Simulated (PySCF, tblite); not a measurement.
# C4H8GeN2O: geometry, infrared bands and NMR shifts

Aim: predict the infrared bands and NMR shifts of C4H8GeN2O (`C[N](C=O)[Ge@H]([CH3])[C]#N`).

Computed with tblite 0.8.0 and PySCF 2.14.0, with density-fitted response routines of our own, on a single molecule in the gas phase. Atoms are numbered from 0 throughout.

**1. The starting structure**

16 atoms, charge 0, multiplicity 1; geometry from: force field or distance geometry start.

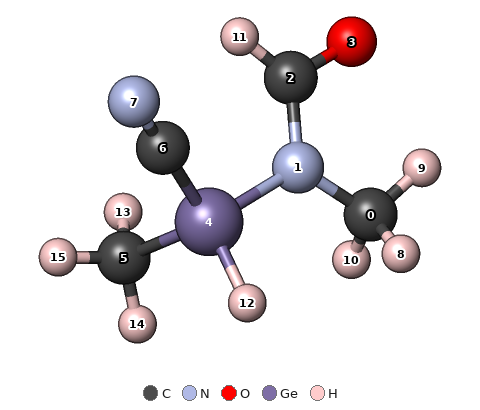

As it starts; carbon dark grey, nitrogen light blue, oxygen red, germanium purple, hydrogen pink, atoms numbered.

**2. Relaxing the molecule with GFN2-xTB**

What the job is given:

```
{"job": {"kind": "relax", "xc": "GFN2-xTB", "basis": "xTB"}, "charge": 0, "multiplicity": 1}
C     -1.813700    -0.896300    -0.536600
N     -0.901900     0.044900     0.064000
C     -1.261200     0.718200     1.247700
O     -2.417500     0.490100     1.708700
Ge     0.800200     0.377600    -0.640400
C      2.002200    -0.899300     0.168400
C      1.326900     2.166000    -0.338800
N      1.652800     3.259000    -0.131900
H     -1.933700    -0.646100    -1.622400
H     -2.839200    -0.802100    -0.061300
H     -1.445200    -1.917600    -0.484100
H     -0.661400     1.432200     1.777100
H      0.743500     0.114000    -2.160700
H      1.654500    -1.149900     1.192900
H      2.067200    -1.798600    -0.460300
H      3.018800    -0.483300     0.266300
```

Run with:

```bash
$ OMP_NUM_THREADS=1 python probes_run.py task.json out
```

The driver reads the jobs from task.json and runs them one after another.

The program printed:

```text
step      E/eV     max force
  0    -664.20844    5.387
  1    -664.32374    6.651
  2    -664.48360    4.300
  3    -664.55484    3.308
  4    -664.64467    0.817
  5    -664.67626    0.729
  6    -664.71604    0.814
  7    -664.73270    0.346
  8    -664.73941    0.227
  9    -664.74725    0.453
 10    -664.75321    0.437
 11    -664.75846    0.227
 12    -664.76268    0.175
 13    -664.76667    0.222
 14    -664.77016    0.241
 15    -664.77244    0.124
 16    -664.77359    0.059
 17    -664.77422    0.072
 18    -664.77470    0.078
 19    -664.77522    0.090
 20    -664.77575    0.064
 21    -664.77622    0.064
 22    -664.77664    0.048
 23    -664.77706    0.067
 24    -664.77754    0.068
 25    -664.77808    0.068
 26    -664.77861    0.058
 27    -664.77909    0.060
 28    -664.77956    0.062
 29    -664.78008    0.066
 30    -664.78064    0.079
 31    -664.78120    0.067
 32    -664.78172    0.081
 33    -664.78219    0.072
 34    -664.78267    0.051
 35    -664.78320    0.063
 36    -664.78381    0.077
 37    -664.78444    0.088
 38    -664.78500    0.082
 39    -664.78543    0.066
 40    -664.78577    0.056
 41    -664.78603    0.055
 42    -664.78628    0.055
 43    -664.78652    0.049
 44    -664.78672    0.037
 45    -664.78691    0.035
 46    -664.78712    0.053
 47    -664.78744    0.083
 48    -664.78799    0.117
 49    -664.78883    0.129
 50    -664.78969    0.095
 51    -664.79024    0.094
 52    -664.79057    0.079
 53    -664.79113    0.069
 54    -664.79170    0.066
 55    -664.79238    0.057
 56    -664.79289    0.050
 57    -664.79326    0.066
 58    -664.79370    0.064
 59    -664.79449    0.097
 60    -664.79523    0.100
 61    -664.79588    0.073
 62    -664.79640    0.064
 63    -664.79682    0.115
 64    -664.79733    0.112
 65    -664.79791    0.069
 66    -664.79880    0.086
 67    -664.79908    0.071
 68    -664.79947    0.051
 69    -664.79961    0.031
 70    -664.79971    0.033
 71    -664.79985    0.043
 72    -664.80012    0.057
 73    -664.80044    0.061
 74    -664.80070    0.038
 75    -664.80085    0.025
 76    -664.80091    0.019
 77    -664.80094    0.013
 78    -664.80097    0.016
 79    -664.80099    0.017
 80    -664.80101    0.012
 81    -664.80103    0.012
 82    -664.80106    0.012
 83    -664.80109    0.017
 84    -664.80112    0.016
 85    -664.80115    0.014
 86    -664.80119    0.015
 87    -664.80123    0.017
 88    -664.80128    0.016
 89    -664.80133    0.016
 90    -664.80137    0.014
 91    -664.80141    0.015
 92    -664.80145    0.015
 93    -664.80148    0.014
 94    -664.80152    0.014
 95    -664.80156    0.018
 96    -664.80160    0.018
 97    -664.80164    0.017
 98    -664.80168    0.011
 99    -664.80172    0.013
100    -664.80175    0.016
101    -664.80180    0.017
102    -664.80189    0.020
103    -664.80203    0.023
104    -664.80217    0.018
105    -664.80224    0.018
106    -664.80227    0.018
107    -664.80228    0.016
108    -664.80231    0.024
109    -664.80235    0.018
110    -664.80246    0.020
111    -664.80251    0.017
112    -664.80255    0.016
113    -664.80259    0.016
114    -664.80266    0.022
115    -664.80277    0.024
116    -664.80287    0.019
117    -664.80294    0.023
118    -664.80302    0.023
119    -664.80312    0.041
120    -664.80326    0.042
121    -664.80341    0.029
122    -664.80350    0.022
123    -664.80359    0.026
124    -664.80376    0.037
125    -664.80405    0.050
126    -664.80456    0.064
127    -664.80478    0.076
128    -664.80532    0.048
129    -664.80551    0.029
130    -664.80569    0.029
131    -664.80580    0.034
132    -664.80587    0.014
133    -664.80590    0.013
134    -664.80591    0.013
135    -664.80593    0.015
136    -664.80596    0.013
137    -664.80602    0.017
138    -664.80608    0.021
139    -664.80616    0.023
140    -664.80622    0.020
141    -664.80626    0.016
142    -664.80629    0.012
143    -664.80631    0.009
```

Hardware: 1 thread of Arm Neoverse N1, shared host.

Relaxation path: (not every step is listed)

| step | energy from step 0 (eV) | largest force (eV/Å) |
| --- | --- | --- |
| 0 | 0.0000 | 5.3871 |
| 1 | -0.1153 | 6.6508 |
| 2 | -0.2752 | 4.2996 |
| 3 | -0.3464 | 3.3081 |
| 4 | -0.4362 | 0.8168 |
| 5 | -0.4678 | 0.7293 |
| 6 | -0.5076 | 0.8138 |
| 7 | -0.5243 | 0.3463 |
| 8 | -0.5310 | 0.2274 |
| 21 | -0.5678 | 0.0639 |
| 34 | -0.5742 | 0.0513 |
| 47 | -0.5790 | 0.0834 |
| 60 | -0.5868 | 0.1001 |
| 73 | -0.5920 | 0.0613 |
| 86 | -0.5928 | 0.0150 |
| 99 | -0.5933 | 0.0131 |
| 112 | -0.5941 | 0.0159 |
| 125 | -0.5956 | 0.0496 |
| 138 | -0.5976 | 0.0214 |
| 139 | -0.5977 | 0.0228 |
| 140 | -0.5978 | 0.0201 |
| 141 | -0.5978 | 0.0157 |
| 142 | -0.5978 | 0.0117 |
| 143 | -0.5979 | 0.0088 |

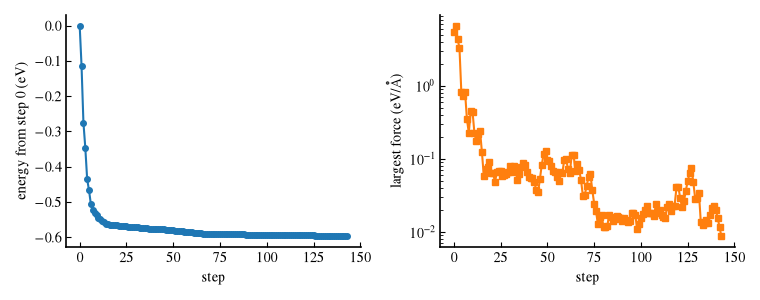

Energy and force, step by step.

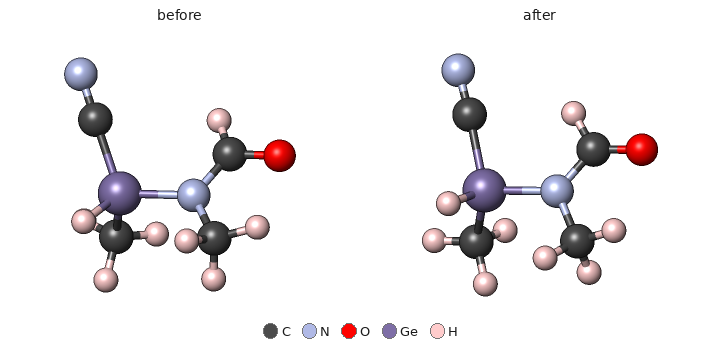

Before and after, at one scale.

Distances of close pairs at the start and the end, largest changes first:

| bond | before (Å) | after (Å) | change (Å) |
| --- | --- | --- | --- |
| C2–O3 | 1.266 | 1.203 | -0.062 |
| N1–C2 | 1.408 | 1.351 | -0.057 |
| C0–H9 | 1.134 | 1.089 | -0.045 |
| Ge4–C5 | 1.931 | 1.973 | +0.042 |
| C2–H11 | 1.072 | 1.110 | +0.038 |
| Ge4–C6 | 1.889 | 1.925 | +0.036 |
| Ge4–H12 | 1.544 | 1.514 | -0.030 |
| C0–H8 | 1.121 | 1.091 | -0.030 |

The end geometry stands in the next job.

**3. Infrared spectrum with GFN2-xTB**

What the job is given:

```
{"job": {"kind": "ir", "xc": "GFN2-xTB", "basis": "xTB"}, "charge": 0, "multiplicity": 1}
C     -1.677441    -1.008078    -0.431593
N     -0.929130     0.137108     0.057867
C     -1.485295     0.868270     1.048685
O     -2.552918     0.662463     1.563712
Ge     0.776889     0.427230    -0.606795
C      2.003634    -0.992274     0.003663
C      1.304988     2.162885     0.035441
N      1.668377     3.191209     0.381067
H     -1.526227    -1.108907    -1.507243
H     -2.734386    -0.849998    -0.219991
H     -1.354167    -1.925915     0.064344
H     -0.830827     1.716211     1.339303
H      0.623418     0.529544    -2.109039
H      2.017829    -1.029268     1.091630
H      1.671958    -1.957821    -0.372339
H      3.015697    -0.813715    -0.350123
```

The program printed:

```text
mode    cm-1     km/mol
  1      25.8      0.13
  2      66.9      0.25
  3      85.2      5.50
  4      99.5      3.52
  5     109.4      4.06
  6     123.8      0.25
  7     187.0      3.21
  8     213.3      8.20
  9     273.9      6.01
 10     310.1      1.73
 11     330.0      0.54
 12     367.5     30.06
 13     375.2     42.31
 14     466.5     21.48
 15     575.8     29.70
 16     624.0    127.19
 17     637.5     79.19
 18     763.4      2.06
 19     775.3    119.79
 20     804.1    111.36
 21     921.6     10.75
 22     993.8     75.84
 23    1106.0      5.53
 24    1148.0     21.00
 25    1292.9    131.94
 26    1311.0     11.97
 27    1391.4     21.88
 28    1397.9     21.27
 29    1432.2      1.79
 30    1436.7      1.91
 31    1459.1      8.40
 32    1477.7      8.86
 33    1767.4    715.57
 34    1906.9    334.42
 35    2336.1     38.50
 36    2724.9    161.67
 37    2960.2     32.43
 38    2978.1     25.19
 39    3000.3      9.08
 40    3007.5     12.13
 41    3015.2      5.49
 42    3022.1      7.66
```

Which atoms move in the most intense modes:

| cm⁻¹ | km/mol | atoms |
| --- | --- | --- |
| 624 | 127.2 | H12 76 %, H13 10 % |
| 638 | 79.2 | H12 90 % |
| 775 | 119.8 | H15 31 %, H14 27 %, C5 14 % |
| 804 | 111.4 | H13 39 %, C5 16 %, H12 16 %, H14 16 % |
| 1293 | 131.9 | N1 56 %, C2 19 % |
| 1767 | 715.6 | C2 62 %, O3 35 % |
| 1907 | 334.4 | H12 99 % |
| 2725 | 161.7 | H11 94 % |

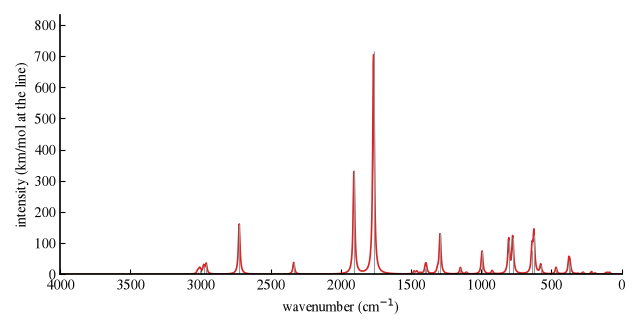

The infrared spectrum from these modes, unscaled. Lines are broadened to a width of 14 cm⁻¹ (Lorentzian).

**4. Nuclear shieldings: PBE0/pcSseg-1**

Same as in step 3 but for these lines:

```diff
@@ -1,2 +1,2 @@
-{"job": {"kind": "ir", "xc": "GFN2-xTB", "basis": "xTB"}, "charge": 0, "multiplicity": 1}
+{"job": {"kind": "nmr", "xc": "PBE0", "basis": "pcSseg-1"}, "charge": 0, "multiplicity": 1}
 C     -1.677441    -1.008078    -0.431593
```

With the program's defaults for keys left out, this is: GIAO PBE0/pcSseg-1 NMR shielding, non-relativistic, gas phase.

The program printed:

```text
coarse grid: 63336 points
cycle   1  E = -2417.8407393028  dE =  3.835e-01  |g| = 1.267e+00  |ddm| = 3.749e+00
cycle   2  E = -2416.8383157357  dE =  1.002e+00  |g| = 2.491e+00  |ddm| = 2.823e+00
cycle   3  E = -2418.0176382350  dE = -1.179e+00  |g| = 5.185e-01  |ddm| = 2.451e+00
cycle   4  E = -2418.0636693711  dE = -4.603e-02  |g| = 1.518e-01  |ddm| = 4.151e-01
cycle   5  E = -2418.0668338469  dE = -3.164e-03  |g| = 5.585e-02  |ddm| = 1.273e-01
cycle   6  E = -2418.0674513915  dE = -6.175e-04  |g| = 1.533e-02  |ddm| = 4.817e-02
cycle   7  E = -2418.0674976784  dE = -4.629e-05  |g| = 4.460e-03  |ddm| = 1.396e-02
cycle   8  E = -2418.0675005413  dE = -2.863e-06  |g| = 2.551e-03  |ddm| = 4.040e-03
final grid: 134040 points
cycle   9  E = -2418.0674852160  dE =  6.274e-06  |g| = 6.010e-03  |ddm| = 4.630e-03
cycle  10  E = -2418.0674476757  dE =  3.754e-05  |g| = 1.451e-02  |ddm| = 1.051e-02
cycle  11  E = -2418.0674929150  dE = -4.524e-05  |g| = 4.253e-04  |ddm| = 7.511e-03
cycle  12  E = -2418.0674929443  dE = -2.922e-08  |g| = 9.572e-05  |ddm| = 3.258e-04
cycle  13  E = -2418.0674929459  dE = -1.658e-09  |g| = 1.156e-05  |ddm| = 7.009e-05
cycle  14  E = -2418.0674929459  dE = -2.547e-11  |g| = 6.765e-06  |ddm| = 1.293e-05
converged SCF energy = -2418.0674929459

GIAO shielding tensors (ppm)
atom      isotropic    diamagn.    paramagn.     s11        s22        s33       span
  0 C      159.835     246.113     -86.277    131.535    161.873    186.099     54.564
  1 N      145.108     337.376    -192.269     37.870    182.791    214.661    176.791
  2 C       22.750     248.152    -225.402    -74.148     53.409     88.988    163.135
  3 O     -101.257     398.946    -500.204   -413.454   -229.652    339.334    752.788
  4 Ge    1399.671    2756.239   -1356.568   1257.466   1424.365   1517.182    259.716
  5 C      186.167     252.520     -66.352    175.911    186.894    195.696     19.785
  6 C       66.570     264.264    -197.694    -47.642    -44.968    292.321    339.964
  7 N     -104.397     337.560    -441.958   -306.962   -297.849    291.619    598.581
  8 H       29.614      30.379      -0.765     24.296     28.408     36.138     11.842
  9 H       27.157      29.792      -2.635     21.986     26.274     33.212     11.226
 10 H       29.413      30.764      -1.351     23.651     27.648     36.940     13.290
 11 H       23.185      30.537      -7.352     17.141     25.469     26.945      9.804
 12 H       26.458      28.543      -2.086     20.302     21.226     37.844     17.542
 13 H       30.856      30.754       0.101     26.094     28.113     38.360     12.266
 14 H       30.750      30.711       0.039     25.292     28.672     38.286     12.994
 15 H       30.984      27.921       3.063     25.865     27.585     39.503     13.638
```

Run time: 63 s. Hardware: 1 thread of Arm Neoverse N1, shared host; peak memory 1 GiB.

Shifts follow as δ = σ(reference) − σ, with reference shieldings (ppm) from runs at the same level and on the same kind of geometry: 1H TMS 31.72, 13C TMS 186.9, 15N NH3 267.7, 17O H2O 336.1, 73Ge GeMe4 1331. The references are single molecules in the gas phase, so shifts against H2O, NH3, PH3, H3PO4 or CFCl3 are not on the usual liquid scales and can be off by tens of ppm. Atoms listed in one row are averaged.

| atoms | environment | σ (ppm) | δ (ppm) |
| --- | --- | --- | --- |
| C2 | amide carbonyl carbon | 22.7 | 164.2 |
| C6 | nitrile carbon | 66.6 | 120.4 |
| C0 | methyl carbon bonded to N | 159.8 | 27.1 |
| C5 | methyl carbon bonded to Ge | 186.2 | 0.8 |
| H11 | hydrogen on an amide carbonyl carbon | 23.19 | 8.53 |
| H12 | hydrogen on a germanium bonded to 2 C, N | 26.46 | 5.26 |
| H8, H9, H10 | hydrogen on a methyl carbon bonded to N | 28.73 | 2.99 |
| H13, H14, H15 | hydrogen on a methyl carbon bonded to Ge | 30.86 | 0.85 |
| N7 | nitrile nitrogen | -104.4 | 372.1 |
| N1 | amide-type nitrogen | 145.1 | 122.6 |
| O3 | amide-type carbonyl oxygen | -101.3 | 437.3 |
| Ge4 | germanium bonded to 2 C, N, H | 1400 | -69 |

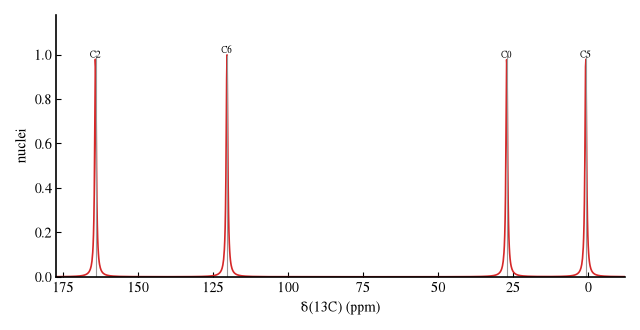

13C lines at the computed shifts, without couplings. Lines are broadened to a width of 0.65 ppm (Lorentzian).

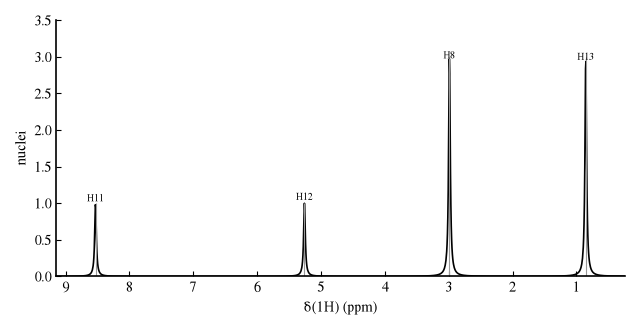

1H lines at the computed shifts, without couplings. Lines are broadened to a width of 0.03 ppm (Lorentzian).

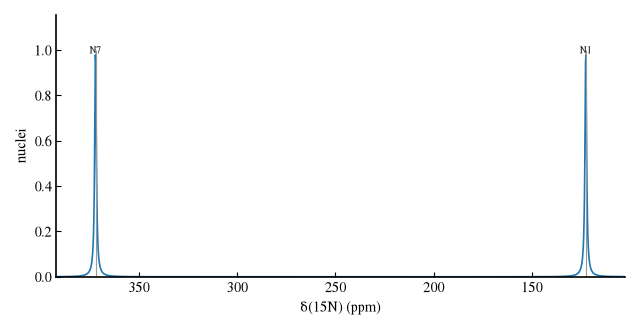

15N lines at the computed shifts, without couplings. Lines are broadened to a width of 1.00 ppm (Lorentzian).

The run also stored atomic charges by several schemes (e):

| atoms | Mulliken | IAO | Hirshfeld | ESP fit |
| --- | --- | --- | --- | --- |
| C0 | -0.07 | -0.32 | -0.07 | -0.33 |
| N1 | -0.87 | -0.42 | -0.14 | -0.22 |
| C2 | 0.43 | 0.30 | 0.12 | 0.37 |
| O3 | -0.43 | -0.47 | -0.28 | -0.48 |
| Ge4 | 0.92 | 0.91 | 0.49 | 0.57 |
| C5 | -0.55 | -0.68 | -0.19 | -0.43 |
| C6 | -0.21 | -0.14 | -0.03 | 0.11 |
| N7 | -0.21 | -0.18 | -0.19 | -0.35 |

Hirshfeld charges:

C0 -0.07; N1 -0.14; C2 0.12; O3 -0.28; Ge4 0.49; C5 -0.19; C6 -0.03; N7 -0.19; H8 0.04; H9 0.05; H10 0.04; H11 0.03; H12 -0.05; H13 0.05; H14 0.05; H15 0.05

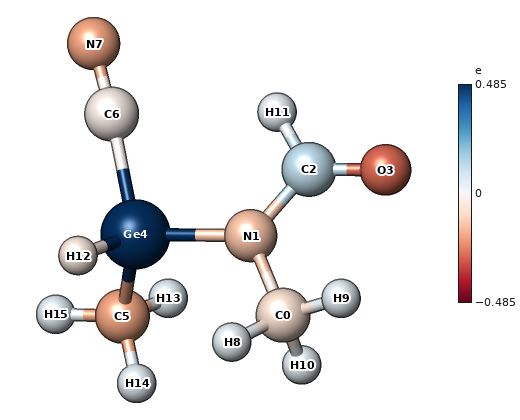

Hirshfeld charges, as colours on the atoms.

Mayer bond orders: C0–N1 0.91, N1–C2 1.14, C2–O3 1.92, N1–Ge4 0.73, Ge4–C5 1.03, Ge4–C6 0.78, C6–N7 2.94.

**5. What came out**

| quantity | value |
| --- | --- |
| strongest single infrared mode (GFN2-xTB) | 1767 cm⁻¹, 716 km/mol |
| zero-point energy (GFN2-xTB) | 70.5 kcal/mol |
| 13C shifts against TMS (PBE0/pcSseg-1) | 164.2, 120.4, 27.1, 0.8 ppm |
| 1H shifts against TMS (PBE0/pcSseg-1, means over atoms taken as alike) | 8.53, 5.26, 2.99, 0.85 ppm |
| 15N shifts against NH3 (PBE0/pcSseg-1) | 372.1, 122.6 ppm |
| 17O shifts against H2O (PBE0/pcSseg-1) | 437.3 ppm |
| 73Ge shifts against GeMe4 (PBE0/pcSseg-1) | -69 ppm |

Over 143 steps the energy fell by 0.598 eV; of the close pairs, C2–O3 changed most, 1.266 to 1.203 Å. All 42 modes are real, so the xTB geometry is a minimum. The strongest single mode, at 1767 cm⁻¹, moves mainly C2 and O3. Unscaled tight-binding wavenumbers are off by several per cent, some by more. Its intensities can rank the bands wrongly. At PBE0/pcSseg-1: The widest tensor belongs to O3: span 753 ppm, with a paramagnetic part of -500 ppm. Spin-orbit coupling is left out, which matters for shieldings and couplings at and beside the heavy atoms.
